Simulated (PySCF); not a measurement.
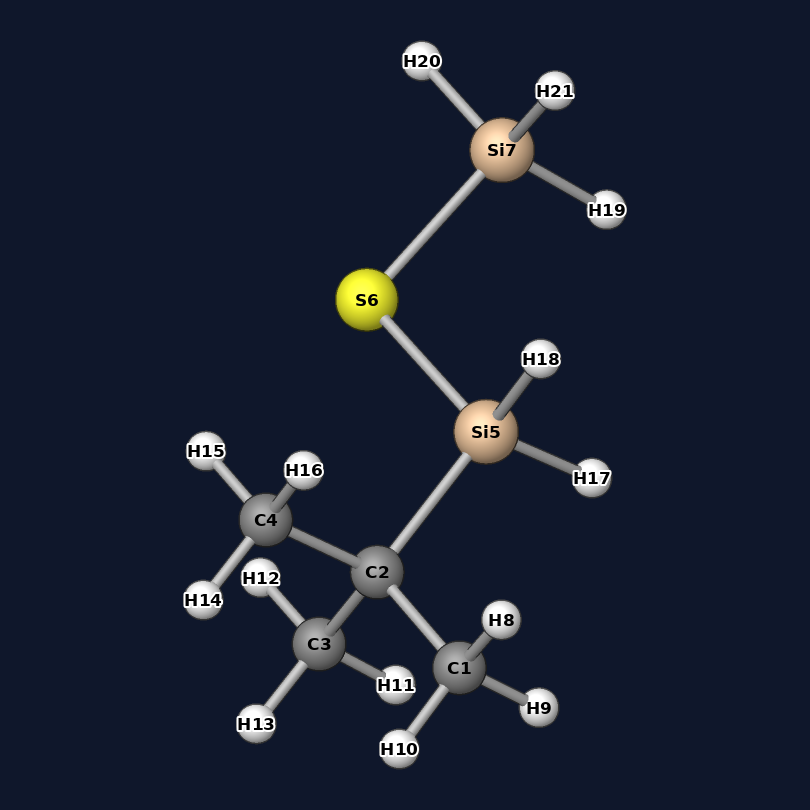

The questions are on Hirshfeld charges. The computed structure is the end point of a GFN2-xTB optimisation. No frequency run is at hand to confirm it as a minimum. Properties computed with PBE0/pcSseg-1, gas phase (PySCF 2.14.0).

Give the Hirshfeld charges atom by atom.

```json
{"atom": "C1", "value (e)": "−0.12"}
{"atom": "C2", "value (e)": "−0.05"}
{"atom": "C3", "value (e)": "−0.12"}
{"atom": "C4", "value (e)": "−0.12"}
{"atom": "Si5", "value (e)": "0.31"}
{"atom": "S6", "value (e)": "−0.17"}
{"atom": "Si7", "value (e)": "0.30"}
{"atom": "H8", "value (e)": "0.04"}
{"atom": "H9", "value (e)": "0.04"}
{"atom": "H10", "value (e)": "0.04"}
{"atom": "H11", "value (e)": "0.04"}
{"atom": "H12", "value (e)": "0.03"}
{"atom": "H13", "value (e)": "0.04"}
{"atom": "H14", "value (e)": "0.04"}
{"atom": "H15", "value (e)": "0.03"}
{"atom": "H16", "value (e)": "0.04"}
{"atom": "H17", "value (e)": "−0.08"}
{"atom": "H18", "value (e)": "−0.08"}
{"atom": "H19", "value (e)": "−0.07"}
{"atom": "H20", "value (e)": "−0.07"}
{"atom": "H21", "value (e)": "−0.07"}
```

The geometry is semi-empirical. Around Si such bond lengths and angles can be off by a tenth of an ångström or more and by several degrees, and values that hang on the shape move with them.

Timing: the PBE0/pcSseg-1 NMR shielding run behind this (21 atoms in its input) took 66 s of wall time on one thread of Arm Neoverse N1, with a peak memory of 0.95 GiB. The host was shared with other jobs.
